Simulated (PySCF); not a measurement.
# Spin–spin coupling calculation, with input and output: C₄H₇F₄Si (charge +1)

- system: C₄H₇F₄Si, charge +1
- method: WP04/cc-pVDZ indirect spin-spin coupling, non-relativistic, IEF-PCM water (PySCF 2.14.0)

The geometry comes from this level: GFN2-xTB. It belongs to a series of runs on one base structure; here: solvent water; WP04/cc-pVDZ. Figures and captions count atoms from 1; the log counts them from 0 in places.

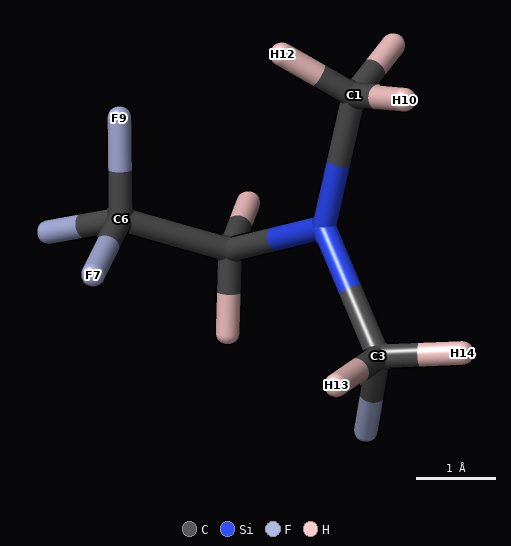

The structure (stick view, seen at a tilt; atoms are numbered from 1 in the order of the input).

Input file:
```
{"job": {"kind": "j", "xc": "WP04", "basis": "cc-pVDZ", "solvent": "water"}, "charge": 1, "multiplicity": 1}
C     -1.175723    -1.840176     0.096463
Si    -0.622604    -0.076907    -0.204216
C     -1.721715     1.469494     0.096325
F     -1.147035     2.507728    -0.592297
C      1.130334     0.406858    -0.753345
C      2.094537     0.029101     0.370056
F      1.752339     0.646718     1.510639
F      3.345890     0.324351     0.090977
F      2.017513    -1.288254     0.628249
H     -2.192162    -1.897937     0.495545
H     -1.153593    -2.427995    -0.825204
H     -0.510318    -2.347063     0.801204
H     -1.771200     1.773507     1.149995
H     -2.744226     1.356420    -0.281024
H      1.228735     1.485960    -0.936711
H      1.461629    -0.112860    -1.658067
```

The first line tells a small driver script what to run in PySCF; the rest is the geometry in Å.

Hardware: 1 CPU thread, shared host.

Run as:
```bash
OMP_NUM_THREADS=1 python <driver script> task.json out
```

Output:
```
coarse grid: 14656 points
cycle   1  E = -858.7408708963  dE =  1.364e+00  |g| = 1.453e+00  |ddm| = 7.879e+00
cycle   2  E = -858.2066025504  dE =  5.343e-01  |g| = 2.311e+00  |ddm| = 5.513e+00
cycle   3  E = -859.1073559040  dE = -9.008e-01  |g| = 1.718e-01  |ddm| = 3.329e+00
cycle   4  E = -859.1131623927  dE = -5.806e-03  |g| = 7.187e-02  |ddm| = 4.457e-01
cycle   5  E = -859.1143426887  dE = -1.180e-03  |g| = 1.341e-02  |ddm| = 1.468e-01
cycle   6  E = -859.1143794664  dE = -3.678e-05  |g| = 3.714e-03  |ddm| = 2.678e-02
cycle   7  E = -859.1143817747  dE = -2.308e-06  |g| = 1.082e-03  |ddm| = 6.722e-03
final grid: 140784 points
cycle   8  E = -859.1258216358  dE = -5.972e-05  |g| = 1.161e-02  |ddm| = 6.888e-02
cycle   9  E = -859.1257958835  dE =  2.575e-05  |g| = 1.664e-02  |ddm| = 4.250e-02
cycle  10  E = -859.1258499118  dE = -5.403e-05  |g| = 1.276e-03  |ddm| = 2.404e-02
cycle  11  E = -859.1258502318  dE = -3.201e-07  |g| = 2.268e-04  |ddm| = 2.396e-03
cycle  12  E = -859.1258502421  dE = -1.026e-08  |g| = 6.050e-05  |ddm| = 5.711e-04
cycle  13  E = -859.1258502431  dE = -1.007e-09  |g| = 1.921e-05  |ddm| = 1.943e-04
cycle  14  E = -859.1258502432  dE = -8.163e-11  |g| = 5.456e-06  |ddm| = 4.348e-05
```

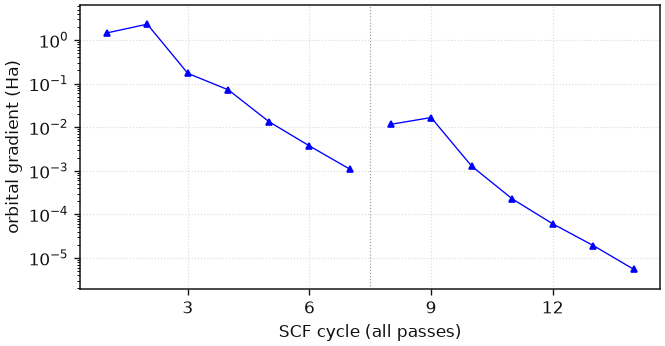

Convergence of the self-consistent field: orbital gradient against the SCF cycle. The dotted line marks the change from a coarse to the final integration grid. The first 7 cycles use a coarse grid, the final grid takes over at cycle 8, and the field converges after 14 cycles in all.

```
converged SCF energy = -859.1258502432

Indirect spin-spin couplings (Hz)
  i      j    bonds     total        FC       PSO       DSO        SD
  0 C    1 Si   1    -55.751   -61.065     5.850    -0.091    -0.445
  0 C    3 F    3      4.207     4.614    -0.899    -0.266     0.758
  0 C    7 F    4      0.693     1.054    -0.097    -0.230    -0.033
  0 C    8 F    4      2.798     2.917    -0.379     0.199     0.060
  0 C    9 H    1    143.830   142.404     0.828     0.599         -
  0 C   10 H    1    139.532   137.998     0.912     0.623         -
  0 C   11 H    1    141.099   139.569     0.866     0.664         -
  0 C   12 H    3      0.080     0.194     0.019    -0.134         -
  0 C   13 H    3     -0.721    -0.656    -0.034    -0.031         -
  0 C   14 H    3      1.910     2.167     0.105    -0.363         -
  0 C   15 H    3     -0.571    -0.492    -0.035    -0.044         -
  1 Si   2 C    1    -60.754   -63.920     4.366    -0.123    -1.077
  1 Si   3 F    2    -29.599   -41.176    11.084    -0.036     0.529
  1 Si   4 C    1    -56.228   -59.175     4.037    -0.136    -0.954
  1 Si   5 C    2     -2.571    -2.323    -0.170    -0.079     0.000
  1 Si   6 F    3     -1.405    -0.519    -1.111    -0.147     0.372
  1 Si   7 F    3     -8.637   -10.698     0.678     0.198     1.186
  1 Si   8 F    3     -1.158    -0.528    -0.390    -0.132    -0.108
  1 Si   9 H    2      3.586     2.388     1.132     0.093    -0.027
  1 Si  10 H    2     -0.610    -0.665     0.280     0.075    -0.299
  1 Si  11 H    2     -0.420    -0.611     0.395     0.051    -0.255
  1 Si  12 H    2     -9.881    -9.535    -0.099     0.048    -0.294
  1 Si  13 H    2     -6.402    -6.391     0.106     0.061    -0.178
  1 Si  14 H    2      5.548     4.746     0.839    -0.004    -0.032
  1 Si  15 H    2      2.342     2.234     0.306     0.014    -0.213
  2 C    3 F    1   -174.307  -222.689    28.744     0.835    18.804
  2 C    6 F    4      0.280     0.253    -0.104     0.104     0.027
  2 C    7 F    4      1.026     1.235     0.096    -0.195    -0.110
  2 C    9 H    3     -0.398    -0.404    -0.097     0.104         -
  2 C   10 H    3      1.151     1.314     0.055    -0.219         -
  2 C   11 H    3      1.329     1.476     0.070    -0.217         -
  2 C   12 H    1    159.652   159.094    -0.403     0.961         -
  2 C   13 H    1    159.547   158.991    -0.384     0.941         -
  2 C   14 H    3     -0.210    -0.179    -0.128     0.096         -
  2 C   15 H    3      0.831     0.992     0.093    -0.253         -
  3 F    4 C    3      3.797     4.164    -0.542     0.215    -0.040
  3 F    5 C    4      1.284     1.217     0.048     0.044    -0.026
  3 F    6 F    5     -0.178    -0.000    -0.221     0.211    -0.168
  3 F    7 F    5      0.340     0.423     0.296    -0.382     0.002
  3 F    8 F    5      1.525     1.358     0.978    -0.703    -0.109
  3 F    9 H    4     -1.450    -0.723     0.252    -0.822    -0.158
  3 F   10 H    4      1.060     1.607     0.471    -0.897    -0.120
  3 F   11 H    4     -0.349     0.041     0.534    -1.089     0.165
  3 F   12 H    2     42.243    35.353    10.783    -0.967    -2.926
  3 F   13 H    2     41.204    33.948    11.273    -1.046    -2.971
  3 F   14 H    4      0.893     0.806    -1.899     1.764     0.223
  4 C    6 F    2     29.896    33.627    -4.592     0.148     0.713
  4 C    7 F    2     25.025    27.728    -3.396     0.081     0.612
  4 C    8 F    2     27.795    31.398    -4.467     0.147     0.717
  4 C    9 H    3      3.126     3.371     0.084    -0.328         -
  4 C   10 H    3     -0.767    -0.697    -0.046    -0.024         -
  4 C   11 H    3     -0.736    -0.646    -0.061    -0.029         -
  4 C   12 H    3     -0.089    -0.018     0.048    -0.120         -
  4 C   13 H    3      0.852     1.012     0.112    -0.272         -
  4 C   14 H    1    157.153   155.672     0.371     1.111         -
  4 C   15 H    1    153.865   152.358     0.433     1.074         -
  5 C    6 F    1   -253.179  -235.405   -27.403     1.596     8.033
  5 C    7 F    1   -255.946  -226.784   -35.806     1.553     5.092
  5 C    8 F    1   -256.037  -238.025   -27.704     1.597     8.097
  5 C    9 H    4     -0.187    -0.102     0.094    -0.179         -
  5 C   10 H    4      0.373     0.396     0.027    -0.050         -
  5 C   12 H    4      0.476     0.487    -0.014     0.002         -
  5 C   13 H    4     -0.532    -0.430     0.112    -0.215         -
  5 C   14 H    2     -3.872    -4.070    -0.240     0.437         -
  5 C   15 H    2     -5.393    -5.579    -0.236     0.422         -
  6 F    7 F    2     88.764    61.150   -17.133    -0.181    44.927
  6 F    8 F    2    100.596    67.096   -14.530     0.079    47.950
  6 F    9 H    5     -0.290    -0.083     0.346    -0.539    -0.014
  6 F   10 H    5     -0.158     0.153     0.607    -0.859    -0.058
  6 F   11 H    5      0.308     0.111     0.033     0.247    -0.083
  6 F   12 H    5      0.585     0.401    -0.686     0.795     0.075
  6 F   13 H    5      0.233     0.625     0.376    -0.773     0.005
  6 F   14 H    3     -1.552    -1.229    -0.247     0.376    -0.453
  6 F   15 H    3     23.410    25.150     0.294    -1.909    -0.125
  7 F    8 F    2     88.063    61.169   -17.626    -0.168    44.688
  7 F    9 H    5      0.550     1.036     0.604    -1.103     0.012
  7 F   10 H    5     -0.521    -0.135     0.446    -0.777    -0.054
  7 F   11 H    5     -0.529    -0.177     0.404    -0.800     0.044
  7 F   12 H    5      0.166     0.436     0.461    -0.721    -0.009
  7 F   13 H    5     -0.359    -0.033     0.641    -1.043     0.075
  7 F   14 H    3      0.114     0.202     0.016     0.322    -0.426
  7 F   15 H    3      0.457     0.548     0.036     0.282    -0.408
  8 F    9 H    5      1.700     1.863     0.311    -0.539     0.065
  8 F   10 H    5      0.287     0.254    -0.319     0.267     0.086
  8 F   11 H    5      2.638     2.136    -1.535     1.853     0.184
  8 F   13 H    5     -0.461    -0.017     0.500    -0.919    -0.025
  8 F   14 H    3     21.949    23.538     0.360    -1.842    -0.108
  8 F   15 H    3     -0.587    -0.482     0.003     0.305    -0.414
  9 H   10 H    2    -15.103   -14.859     2.236    -2.480         -
  9 H   11 H    2    -14.251   -14.032     2.180    -2.400         -
  9 H   13 H    4      0.347     0.068    -0.384     0.663         -
  9 H   15 H    4     -0.891    -0.332     0.625    -1.184         -
 10 H   11 H    2    -18.042   -17.920     2.113    -2.235         -
 10 H   12 H    4     -1.185    -0.591     0.676    -1.270         -
 10 H   13 H    4      0.700     0.913     0.248    -0.460         -
 10 H   14 H    4     -0.730    -0.181     0.574    -1.123         -
 10 H   15 H    4      0.558     0.384    -0.324     0.498         -
 11 H   12 H    4      1.816     2.094     0.257    -0.535         -
 11 H   13 H    4     -0.530    -0.073     0.573    -1.030         -
 11 H   14 H    4     -0.859    -0.239     0.694    -1.314         -
 11 H   15 H    4      0.419     0.556     0.187    -0.324         -
 12 H   13 H    2    -16.622   -16.387     1.836    -2.072         -
 12 H   15 H    4     -1.281    -0.637     0.819    -1.462         -
 13 H   14 H    4     -0.531    -0.104     0.652    -1.079         -
 13 H   15 H    4      0.816     1.352     0.575    -1.111         -
 14 H   15 H    2    -15.549   -15.707     1.535    -1.377         -
```

Summary:

- outcome: converged
- total energy: −859.125850 hartree
- HOMO: −11.00 eV
- LUMO: −5.74 eV
- wall time: 67 s
- peak memory: 0.92 GiB

Remarks:

Settings chosen away from the usual ones: solvent water; WP04/cc-pVDZ.

Hardware used: one thread of Arm Neoverse V1. The machine was shared with other jobs.
